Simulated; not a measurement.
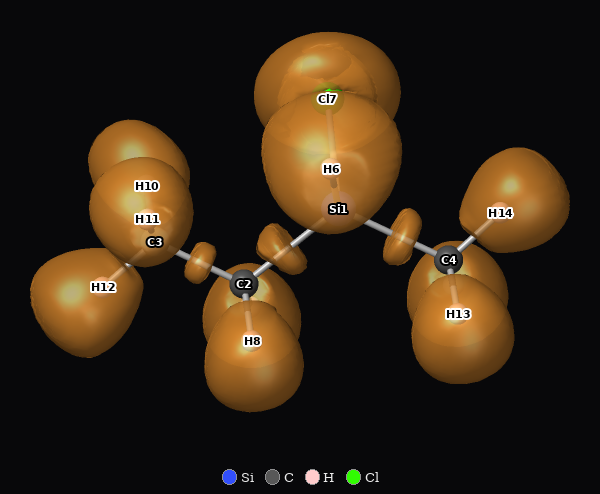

*C3H9ClSi. Isosurface of the electron localisation function at 0.85 (orange), seen across its widest extent. Core shells and regions of very low density are left out.*

These are results of UKS PBE0-D4/6-31G, not measurements.

```xyz
14

Si    0.1870    0.4524    0.7236
C    -0.2062   -0.6546   -0.7719
C    -1.3634   -1.6272   -0.5261
C     1.6084    1.6670    0.4245
H     1.4011    2.2898   -0.4514
H     0.3965   -0.3676    1.9662
Cl   -1.6169    1.6409    1.1356
H     0.7156   -1.2011   -1.0204
H    -0.4231   -0.0036   -1.6285
H    -2.2883   -1.0880   -0.2956
H    -1.1504   -2.2982    0.3139
H    -1.5492   -2.2483   -1.4092
H     2.5403    1.1160    0.2501
H     1.7484    2.3226    1.2890
```

**What do the ELF domains correspond to?**

The surface consists of one region between bonded C–C atoms (shared pairs), two regions between bonded C–Si atoms (shared pairs), nine regions around hydrogen nuclei and one region wrapped around Cl (its lone pairs, merged into a ring or cap).

Values along some short contacts:
C–C (1.53 Å): the ELF peaks at about 0.95 between the atoms (a shared electron pair). C–Si (1.89 Å): the ELF peaks at about 0.95 between the atoms: a covalent bond.

Cost: the PBE0-D4/6-31G relaxation behind this (14 atoms in its input) took 30 s (wall time) on 2 threads of Intel Xeon 6975P-C (Granite Rapids), with a peak memory of 0.28 GiB. Command: `dft run input.yaml --threads 2 --pin off --max-ram 3072MiB --backend cpu --events-out ev --progress --plain --runs-dir out`. The host was shared, so the time is rough. The program was a development build.
